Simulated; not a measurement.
# Ga16P15N: levels at named points, part 4 of 4

The task, for Ga16P15N: read the levels at named points of the zone under several functionals.

DFT PBEsol, scalar-relativistic, plane waves, PAW. Steps at another level of theory say so in their titles or inputs.

## Step 7: The run at r2SCAN

Contents of input.yaml:

```yaml
crystal:
  lattice:
    - [-5.3776522595, 5.3776522595, -5.3776522595]
    - [5.3776522595, 5.3776522595, 5.3776522595]
    - [5.3776522595, -5.3776522595, -5.3776522595]
  atoms:
    - { symbol: Ga, position: [0.25, 0.0318328196, 0.75] }
    - { symbol: Ga, position: [0.0318328196, 0.25, 0.75] }
    - { symbol: Ga, position: [0.5051302366, 0.0027049924, 0.5027049924] }
    - { symbol: Ga, position: [0.7524252442, 0.4972950076, 0.75] }
    - { symbol: Ga, position: [0.25, 0.25, 0.5318328196] }
    - { symbol: Ga, position: [0.4972950076, 0.7524252442, 0.75] }
    - { symbol: Ga, position: [0.0027049924, 0.5051302366, 0.5027049924] }
    - { symbol: Ga, position: [0.7475747558, -0.0051302366, 0.2475747558] }
    - { symbol: Ga, position: [0.4972950076, 0.25, 0.2524252442] }
    - { symbol: Ga, position: [0.7475747558, 0.7475747558, 0.4948697634] }
    - { symbol: Ga, position: [0.0027049924, 0.0027049924, 0.0051302366] }
    - { symbol: Ga, position: [0.25, 0.4972950076, 0.2524252442] }
    - { symbol: Ga, position: [-0.0051302366, 0.7475747558, 0.2475747558] }
    - { symbol: Ga, position: [0.7524252442, 0.25, -0.0027049924] }
    - { symbol: Ga, position: [0.4681671804, 0.4681671804, -0.0318328196] }
    - { symbol: Ga, position: [0.25, 0.7524252442, -0.0027049924] }
    - { symbol: "N", position: [0.25, 0.25, 0.75] }
    - { symbol: P, position: [0.004892536, 0.4950768719, 0.75] }
    - { symbol: P, position: [0.4950768719, 0.25, 0.504892536] }
    - { symbol: P, position: [0.75, 0.75, 0.75] }
    - { symbol: P, position: [0.25, 0.4950768719, 0.504892536] }
    - { symbol: P, position: [0.4950768719, 0.004892536, 0.75] }
    - { symbol: P, position: [0.0049231281, 0.7598156642, 0.5049231281] }
    - { symbol: P, position: [0.75, 0.25, 0.25] }
    - { symbol: P, position: [0.495107464, 0.495107464, 0.2401843358] }
    - { symbol: P, position: [0.7598156642, 0.0049231281, 0.5049231281] }
    - { symbol: P, position: [0.004892536, 0.25, -0.0049231281] }
    - { symbol: P, position: [0.25, 0.75, 0.25] }
    - { symbol: P, position: [0.0049231281, 0.0049231281, 0.2598156642] }
    - { symbol: P, position: [0.7401843358, 0.495107464, -0.004892536] }
    - { symbol: P, position: [0.495107464, 0.7401843358, -0.004892536] }
    - { symbol: P, position: [0.25, 0.004892536, -0.0049231281] }
basis:
  ecutwfc: 500
kpoints:
  mp_grid: { grid: [4, 4, 4] }
  band_path: { path: [[0.0, 0.0, 0.0], [0.05, 0.0, 0.0]], npoints: 1 }
hamiltonian:
  xc: r2scan
scf:
  occupations: { method: gaussian, width: 0.02 }
  n_extra_bands: 19
output:
  forces: true
  stress: true
  eigenvalues: true
```

Started as:

```sh
$ dft run input.yaml --threads 8 --pin off --max-ram 22528MiB --backend cpu --events-out ev --progress --plain --runs-dir out
```

Standard output:

```text
Warning: RAYON_NUM_THREADS=8 ignored (pool sized by the plan → 8); use --threads N
scf.n_extra_bands = 19 over 144 filled bands (N_el = 288.0): the run solves 163 bands
Engine: dft, aarch64-unknown-linux-gnu
Pseudopotentials: kind: paw
Pseudopotential: Ga, paw, valence charge 13, recommended cutoff 500 eV (meta_gga), Ga.paw
Pseudopotential: N, paw, valence charge 5, recommended cutoff 500 eV (meta_gga), N.paw
Pseudopotential: P, paw, valence charge 5, recommended cutoff 500 eV (meta_gga), P.paw
Functional definition: r2SCAN
  parameter k0 = 0.174
  parameter k1 = 0.065
  parameter a1 = 4.9479
  exchange = r2scan_x(k0 = k0, k1 = k1, a1 = a1)
  correlation = r2scan_c
Crystal: 32 atoms, lattice volume = 622.068 Å³
Basis set: ecut = 500 eV, 15707 PW (Γ), exchange–correlation on 288×288×288 points (64 copies of the dense FFT grid, shifted against one another)
Bands: 163, of which v1, the nominal top of the filled ones, is band 144 counted from 1 (143 counted from 0)
Symmetry: 24 space group operations
Space group: I-43m (ITA 217), of the structure as read, at distance tolerance 8.5e-5 Å
k-points: 8 of 64 (time reversal used)
Non-local potential: Ga, projectors of the file, l = 0: 2, l = 1: 2, l = 2: 3, l = 3: 1
Non-local potential: N, projectors of the file, l = 0: 2, l = 1: 2, l = 2: 1
Non-local potential: P, projectors of the file, l = 0: 2, l = 1: 2, l = 2: 2
PAW form: soft (Blöchl's): semilocal exchange-correlation on the pseudo side does not see the compensation charge
PAW frozen core: Ga, regenerated for the run's functional (the file was generated under x = pbe(κ = 0.804, μ = 0.2195149727645171), c = pbe(β = 0.06672455060314922))
PAW frozen core: N, regenerated for the run's functional (the file was generated under x = pbe(κ = 0.804, μ = 0.2195149727645171), c = pbe(β = 0.06672455060314922))
PAW frozen core: P, regenerated for the run's functional (the file was generated under x = pbe(κ = 0.804, μ = 0.2195149727645171), c = pbe(β = 0.06672455060314922))
PAW one-centre angular grid: Ga, 590 points (default); XC on 160 Gauss nodes
PAW one-centre angular grid: N, 302 points (default); XC on 160 Gauss nodes
PAW one-centre angular grid: P, 302 points (default); XC on 160 Gauss nodes
Initial density: superposition of atomic densities (neutral atoms: chi_scale 0, normalization atom), corrected by the library's trained network
Initial wavefunctions: pseudopotential atomic-orbital guess
Functional: x = r2scan, c = r2scan; τ floored in thin density (d = 2e-4 eV/Å³)
SCF iter   1: F=—  HF=-72432.256904 eV  |F-HF|=—  |Δ(HF+E_count)|=         —  Δρ=8.30e-3  dr2=2.60e-1  dr2_τ=1.73e-1  ethr=1.77e-3  ⟨swp⟩=7.8  Hψ=5404  notcnv=0  defer=9
preconditioner: auto → Resta (q_TF=auto, 2.400 Å⁻¹)  ε∞=4.2  [insulator: Δε(μ)=1.291 eV  Ē_g=14.137 eV  σ=0.020 eV  W_gap=1.00  n_scr=140 (ndim 8)  ℏωp=25.3 eV  f_vac=0.008  D(μ)=0.00/eV (n_scr^D=0)  ε∞_Penn≈4.2]
SCF iter   2: F=—  HF=-72432.438607 eV  |F-HF|=—  |Δ(HF+E_count)|=   1.82e-1  Δρ=2.46e-3  dr2=2.05e-2  dr2_τ=1.30e-3  ethr=9.02e-5  ⟨swp⟩=3.0  Hψ=2774  notcnv=0  defer=109
SCF iter   3: F=—  HF=-72432.435757 eV  |F-HF|=—  |Δ(HF+E_count)|=   2.85e-3  Δρ=2.02e-3  dr2=1.06e-2  dr2_τ=2.07e-4  ethr=7.11e-6  ⟨swp⟩=2.0  Hψ=2386  notcnv=0  defer=109
SCF iter   4: F=—  HF=-72432.437098 eV  |F-HF|=—  |Δ(HF+E_count)|=   1.34e-3  Δρ=5.26e-4  dr2=1.79e-3  dr2_τ=1.55e-4  ethr=3.69e-6  ⟨swp⟩=2.0  Hψ=1621  notcnv=0  defer=109
SCF iter   5: F=—  HF=-72432.436985 eV  |F-HF|=—  |Δ(HF+E_count)|=   1.13e-4  Δρ=1.57e-4  dr2=1.67e-4  dr2_τ=3.37e-5  ethr=6.20e-7  ⟨swp⟩=2.2  Hψ=2338  notcnv=0  defer=109
SCF iter   6: F=—  HF=-72432.436978 eV  |F-HF|=—  |Δ(HF+E_count)|=   6.67e-6  Δρ=4.87e-5  dr2=1.57e-5  dr2_τ=1.11e-6  ethr=5.80e-8  ⟨swp⟩=3.0  Hψ=2556  notcnv=0  defer=109
SCF iter   7: F=—  HF=-72432.436845 eV  |F-HF|=—  |Δ(HF+E_count)|=   1.33e-4  Δρ=1.13e-5  dr2=1.05e-6  dr2_τ=2.27e-8  ethr=5.45e-9  ⟨swp⟩=2.0  Hψ=2347  notcnv=0  defer=109
SCF iter   8: F=—  HF=-72432.436846 eV  |F-HF|=—  |Δ(HF+E_count)|=   4.13e-7  Δρ=5.65e-6  dr2=1.61e-7  dr2_τ=3.92e-9  ethr=3.64e-10  ⟨swp⟩=2.0  Hψ=2353  notcnv=0  defer=109
SCF iter   9: F=-72432.436845 eV  HF=-72432.436845 eV  |F-HF|=2.88e-9  |Δ(HF+E_count)|=   1.03e-7  Δρ=1.52e-6  dr2=1.22e-8  dr2_τ=4.56e-10  ethr=3.47e-11  ⟨swp⟩=12.6  Hψ=6729  notcnv=0
SCF 1 converged in 9 iterations: F = -72432.436845 eV  dr2 = 1.22e-8
NSCF: frozen V_eff on 2 k-points
SCF converged after 9 iterations
Free energy (F): -72432.436845 eV
Harris-Foulkes:  -72432.436845 eV  (|F-HF|=2.88e-9)
Internal energy: -72432.436845 eV  (E = F + TS)
E sigma→0 (E₀):  -72432.436845 eV
Fermi energy:    7.874108 eV
--- Per-component energies (eV) ---
  E_band       = -1017.650444
  E_kinetic    = 3030.973947
  E_local      = -35227.884106  (includes V_loc(G=0)·N_el)
  E_nonlocal   = 7383.067772
  E_hartree    = 16330.478388
  E_xc         = -1938.038827
  E_vxc        = -2018.066348  (∫ρ·V_xc dr)
  E_paw        = -40833.094414  (= ΣΔE_a)
  E_vpaw       = -6944.803369  (= ΣTr[D̂ρ^β])
  E_aug_tail   = -0.000683  (compensation charges beyond the density's cutoff)
  E_vtau       = 98.108895  (kinetic-family band-sum trace: ∫τ·v_τ [+ j·A + Jᵃ·Aᵃ] dr)
  E_ewald      = -21166.097607
  E_core_change = -11.841315  (= ΣΔE_core)
  E_smearing   = -0.000000  (= −TS)
  E_closure    = -0.000000  (closes the sum)
  Σ components = -72432.436845   (vs F -72432.436845, Δ=0.00e0)
--- Forces (eV/Å), atoms counted from 1 ---
  atom   1  Ga    -0.02193207    -0.02193207    -0.02193207
  atom   2  Ga     0.02193207    -0.02193207     0.02193207
  atom   3  Ga     0.01238941    -0.00414262     0.00414262
  atom   4  Ga     0.00414262    -0.01238941     0.00414262
  atom   5  Ga    -0.02193207     0.02193207     0.02193207
  atom   6  Ga    -0.00414262    -0.01238941    -0.00414262
  atom   7  Ga    -0.00414262    -0.00414262    -0.01238941
  atom   8  Ga     0.00414262     0.00414262    -0.01238941
  atom   9  Ga    -0.00414262     0.00414262     0.01238941
  atom  10  Ga     0.00414262     0.01238941    -0.00414262
  atom  11  Ga    -0.00414262     0.01238941     0.00414262
  atom  12  Ga    -0.01238941     0.00414262     0.00414262
  atom  13  Ga     0.01238941     0.00414262    -0.00414262
  atom  14  Ga     0.00414262    -0.00414262     0.01238941
  atom  15  Ga     0.02193207     0.02193207    -0.02193207
  atom  16  Ga    -0.01238941    -0.00414262    -0.00414262
  atom  17  N     -0.00000000     0.00000000    -0.00000000
  atom  18  P      0.00913163     0.01563130     0.00913163
  atom  19  P     -0.00913163     0.00913163    -0.01563130
  atom  20  P     -0.00000000     0.00000000    -0.00000000
  atom  21  P      0.01563130     0.00913163     0.00913163
  atom  22  P     -0.00913163     0.01563130    -0.00913163
  atom  23  P     -0.00913163    -0.00913163     0.01563130
  atom  24  P     -0.00000000     0.00000000    -0.00000000
  atom  25  P      0.00913163    -0.01563130    -0.00913163
  atom  26  P     -0.01563130    -0.00913163     0.00913163
  atom  27  P      0.00913163    -0.00913163    -0.01563130
  atom  28  P     -0.00000000     0.00000000     0.00000000
  atom  29  P     -0.00913163    -0.01563130     0.00913163
  atom  30  P     -0.01563130     0.00913163    -0.00913163
  atom  31  P      0.00913163     0.00913163     0.01563130
  atom  32  P      0.01563130    -0.00913163    -0.00913163
  max |Σ_I F_I| component: 6.25e-17 eV/Å
--- Stress (GPa, compression-positive) ---
        0.635180       0.000000       0.000000
       -0.000000       0.635180       0.000000
       -0.000000       0.000000       0.635180
  P = ⅓ Tr σ = 0.6352 GPa (6.352 kbar)
--- Band table (eV; the first three rows and the last of 8) ---
  k-point 0: bands = ["-9.4346", "-8.0332", "-8.0332", "-8.0246", "-8.0246", "-8.0246", "-7.9956", "-7.9956", "-7.9956", "-7.9410", "-7.9410", "-7.9410", "-7.8884", "-7.8868", "-7.8868", "-7.8868", "-7.8654", "-7.8654", "-7.8542", "-7.8542", "-7.8542", "-7.8458", "-7.8458", "-7.8426", "-7.8426", "-7.8426", "-7.8403", "-7.8403", "-7.8049", "-7.8049", "-7.8049", "-7.7985", "-7.7985", "-7.7985", "-7.7503", "-7.7503", "-7.7503", "-7.7384", "-7.7321", "-7.7321", "-7.7321", "-7.7277", "-7.7273", "-7.7273", "-7.7273", "-7.7254", "-7.7254", "-7.7254", "-7.7250", "-7.7250", "-7.7020", "-7.7020", "-7.7020", "-7.6985", "-7.6985", "-7.6985", "-7.6798", "-7.6798", "-7.6798", "-7.6526", "-7.6526", "-7.6512", "-7.6512", "-7.6512", "-7.6510", "-7.6485", "-7.6485", "-7.6485", "-7.6475", "-7.6475", "-7.6475", "-7.6455", "-7.6455", "-7.6448", "-7.6448", "-7.6448", "-7.6448", "-7.6263", "-7.6263", "-7.6263", "-6.9697", "-5.7169", "-4.0167", "-4.0167", "-4.0167", "-3.8818", "-3.8818", "-3.8818", "-3.8626", "-3.8626", "-3.8536", "-3.8536", "-3.8536", "-2.9568", "-2.7246", "-2.7246", "0.1769", "0.1769", "0.1769", "0.9637", "1.4272", "1.4272", "1.4272", "1.6405", "1.6405", "1.6561", "1.6561", "1.6561", "1.7179", "1.7179", "1.7179", "3.2609", "3.2609", "3.2609", "3.6024", "3.6652", "3.6652", "3.6652", "3.6799", "3.6799", "3.6799", "3.7729", "3.7729", "4.2387", "4.2387", "4.2387", "4.3792", "4.3792", "4.3792", "5.5007", "5.5007", "5.5007", "5.9263", "5.9263", "6.0155", "6.0155", "6.0155", "6.0678", "6.1225", "6.1225", "6.1225", "7.1903", "7.1903", "7.1903", "8.5576", "9.0323", "9.0323", "9.3619", "9.3619", "9.3619", "9.5678", "10.5118", "10.7548", "10.7548", "10.7548", "10.8276", "10.8276", "10.9516", "10.9516", "10.9516", "10.9525", "10.9525", "10.9525"]
  k-point 1: bands = ["-9.4345", "-8.0314", "-8.0311", "-8.0253", "-8.0252", "-8.0252", "-7.9968", "-7.9962", "-7.9961", "-7.9417", "-7.9417", "-7.9415", "-7.8896", "-7.8871", "-7.8864", "-7.8795", "-7.8657", "-7.8652", "-7.8586", "-7.8567", "-7.8558", "-7.8520", "-7.8509", "-7.8452", "-7.8426", "-7.8389", "-7.8309", "-7.8305", "-7.8113", "-7.8084", "-7.8069", "-7.8021", "-7.7958", "-7.7920", "-7.7583", "-7.7489", "-7.7480", "-7.7412", "-7.7337", "-7.7318", "-7.7308", "-7.7289", "-7.7275", "-7.7260", "-7.7251", "-7.7243", "-7.7235", "-7.7230", "-7.7201", "-7.7198", "-7.7057", "-7.7045", "-7.7027", "-7.7023", "-7.7013", "-7.6999", "-7.6779", "-7.6767", "-7.6762", "-7.6594", "-7.6577", "-7.6561", "-7.6558", "-7.6527", "-7.6519", "-7.6505", "-7.6497", "-7.6490", "-7.6464", "-7.6463", "-7.6452", "-7.6444", "-7.6430", "-7.6421", "-7.6398", "-7.6392", "-7.6388", "-7.6283", "-7.6282", "-7.6268", "-6.9563", "-5.6129", "-4.6428", "-4.2916", "-4.2562", "-4.2008", "-4.0252", "-3.7969", "-3.6737", "-3.5131", "-3.4602", "-3.4412", "-3.2025", "-3.0568", "-2.9838", "-2.7470", "0.2324", "0.4849", "0.5393", "0.5753", "0.8219", "0.8991", "0.9475", "0.9715", "1.3719", "1.4623", "1.7552", "1.7558", "1.8491", "1.8947", "2.7062", "2.9786", "3.3244", "3.3789", "3.6267", "3.6635", "3.6952", "3.7495", "3.7860", "4.0882", "4.1166", "4.2004", "4.2956", "4.3913", "4.4228", "4.5152", "4.5833", "4.6319", "4.6900", "5.0765", "5.2118", "5.3064", "5.4342", "5.5423", "5.5485", "5.5938", "5.8471", "6.0117", "6.0444", "6.1642", "6.1930", "6.4964", "6.8015", "7.1397", "9.0107", "9.3210", "9.3638", "9.6884", "9.8439", "9.9992", "10.2282", "10.3323", "10.5418", "10.6717", "10.7912", "10.8196", "10.9242", "10.9448", "11.0569", "11.0662", "11.1457", "11.2748", "11.5450"]
  k-point 2: bands = ["-9.4343", "-8.0290", "-8.0290", "-8.0265", "-8.0259", "-8.0259", "-7.9979", "-7.9970", "-7.9966", "-7.9424", "-7.9423", "-7.9422", "-7.8897", "-7.8879", "-7.8858", "-7.8680", "-7.8660", "-7.8652", "-7.8612", "-7.8605", "-7.8589", "-7.8572", "-7.8563", "-7.8452", "-7.8418", "-7.8307", "-7.8251", "-7.8226", "-7.8175", "-7.8172", "-7.8090", "-7.8055", "-7.7933", "-7.7817", "-7.7704", "-7.7463", "-7.7443", "-7.7441", "-7.7374", "-7.7325", "-7.7315", "-7.7267", "-7.7250", "-7.7250", "-7.7231", "-7.7216", "-7.7207", "-7.7207", "-7.7177", "-7.7129", "-7.7117", "-7.7084", "-7.7076", "-7.7060", "-7.7020", "-7.7013", "-7.6755", "-7.6701", "-7.6693", "-7.6673", "-7.6654", "-7.6602", "-7.6579", "-7.6542", "-7.6532", "-7.6518", "-7.6510", "-7.6480", "-7.6468", "-7.6447", "-7.6437", "-7.6430", "-7.6401", "-7.6399", "-7.6364", "-7.6343", "-7.6342", "-7.6321", "-7.6316", "-7.6273", "-6.9432", "-5.3668", "-5.1309", "-4.4113", "-4.3750", "-4.3216", "-4.0302", "-3.4842", "-3.4165", "-3.4144", "-3.3663", "-3.2797", "-3.2254", "-3.2222", "-2.8362", "-2.7500", "0.2913", "0.3189", "0.4690", "0.5068", "0.5548", "0.5712", "0.9600", "1.0908", "1.2198", "1.2263", "1.7052", "1.7111", "1.8388", "1.8814", "2.9425", "2.9559", "3.4608", "3.6109", "3.8050", "3.8397", "3.8882", "3.9218", "3.9576", "4.0644", "4.1696", "4.3334", "4.4793", "4.5002", "4.5655", "4.6404", "4.6432", "4.9362", "4.9754", "5.1110", "5.1955", "5.2134", "5.3951", "5.3992", "5.4674", "5.4819", "5.6412", "5.7749", "5.8112", "5.8313", "5.8398", "5.8809", "6.7159", "7.0524", "9.2775", "9.8085", "9.8119", "9.9502", "10.1684", "10.2898", "10.2937", "10.5120", "10.5325", "10.5991", "10.6712", "10.8040", "10.9020", "10.9365", "11.0262", "11.1605", "11.2400", "11.2416", "11.2500"]
  k-point 7: bands = ["-9.4341", "-8.0277", "-8.0277", "-8.0277", "-8.0261", "-8.0261", "-7.9971", "-7.9971", "-7.9971", "-7.9433", "-7.9433", "-7.9433", "-7.8853", "-7.8853", "-7.8853", "-7.8686", "-7.8686", "-7.8673", "-7.8619", "-7.8619", "-7.8619", "-7.8590", "-7.8590", "-7.8448", "-7.8358", "-7.8358", "-7.8358", "-7.8137", "-7.8137", "-7.8137", "-7.8047", "-7.8047", "-7.7888", "-7.7888", "-7.7888", "-7.7368", "-7.7368", "-7.7368", "-7.7309", "-7.7309", "-7.7309", "-7.7284", "-7.7284", "-7.7284", "-7.7284", "-7.7249", "-7.7249", "-7.7249", "-7.7224", "-7.7224", "-7.7061", "-7.7061", "-7.7061", "-7.6981", "-7.6981", "-7.6981", "-7.6744", "-7.6679", "-7.6679", "-7.6679", "-7.6632", "-7.6632", "-7.6632", "-7.6534", "-7.6534", "-7.6529", "-7.6529", "-7.6529", "-7.6412", "-7.6412", "-7.6391", "-7.6391", "-7.6391", "-7.6376", "-7.6376", "-7.6376", "-7.6333", "-7.6333", "-7.6333", "-7.6298", "-6.9347", "-4.8429", "-4.8429", "-4.8429", "-4.7762", "-4.7762", "-4.3262", "-3.6983", "-3.6983", "-3.6983", "-3.1578", "-2.6134", "-2.6134", "-2.6134", "-2.5842", "-2.5842", "0.1316", "0.1316", "0.1316", "0.3288", "0.4146", "0.4146", "0.4146", "0.4675", "0.4675", "0.4675", "2.8965", "2.9568", "2.9568", "2.9568", "3.4590", "3.4590", "3.4679", "3.4679", "3.4679", "3.5241", "3.5241", "3.5611", "3.5611", "3.5611", "3.7004", "3.7004", "3.7004", "3.7446", "4.8900", "4.8900", "4.8900", "5.4452", "5.4452", "5.4452", "5.5132", "5.5132", "5.5132", "5.5623", "5.5623", "5.5623", "5.9604", "5.9604", "5.9604", "6.0868", "6.0868", "6.0868", "6.2109", "6.2109", "8.6408", "9.4528", "9.4528", "9.4528", "9.7432", "9.7812", "9.7812", "9.7898", "9.7898", "9.7898", "11.0033", "11.0569", "11.0569", "11.0569", "11.3014", "11.3014", "11.9984", "11.9984", "11.9984"]
```

Run time: 48 s. Hardware: 8 threads of Arm Neoverse V1, shared host; peak memory 5 GiB.

Levels at named points, in eV from the top of the last band filled by count:

| point | band 142 | band 143 | band 144 | band 145 | band 146 | band 147 |
| --- | --- | --- | --- | --- | --- | --- |
| Γ | 0.00 | 0.00 | 0.00 | 1.37 | 1.84 | 1.84 |
| near G | -0.06 | -0.02 | 0.00 | 1.40 | 1.85 | 1.86 |

## Step 8: All levels side by side

| level | k mesh | gap (eV) | least direct gap (eV) | top at | bottom at | CPU time (s) |
| --- | --- | --- | --- | --- | --- | --- |
| PBEsol | 4×4×4 | 0.95 | 0.95 | Γ | Γ | 200 |
| r2SCAN | 4×4×4 | 1.37 | 1.37 | Γ | Γ | 330 |

Gaps are by band count over the mesh and the named points; a gap of 0 means that the bands overlap or touch.

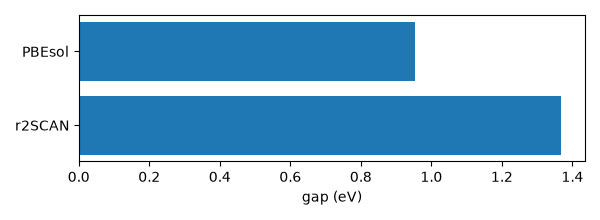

The gap at each level.

## Step 9: What came out

This closing draws on all 4 parts. Changes of volume or cell count from the first structure of part 1.

```
                                                               quantity                                                                         value
                                            relaxed cell (conventional)  a = 10.755 Å, b = 10.755 Å, c = 10.755 Å, α = 90.00°, β = 90.00°, γ = 90.00°
                                                   space group (0.01 Å)                                                               I-43m (No. 217)
                                                                 volume                                                                 19.44 Å³/atom
formation energy (elements from runs with the same settings, not shown)                                                                 -0.39 eV/atom
                                                            gap, PBEsol                                                               0.95 eV, direct
                                                            gap, r2SCAN                                                               1.37 eV, direct
```

**Reading.** The relaxed volume is 0.8 % smaller than at the start. The gap runs from 0.95 eV (PBEsol) to 1.37 eV (r2SCAN).

These are semilocal Kohn-Sham gaps, which aren't the measured quantity. Such gaps usually fall short of the measured ones.
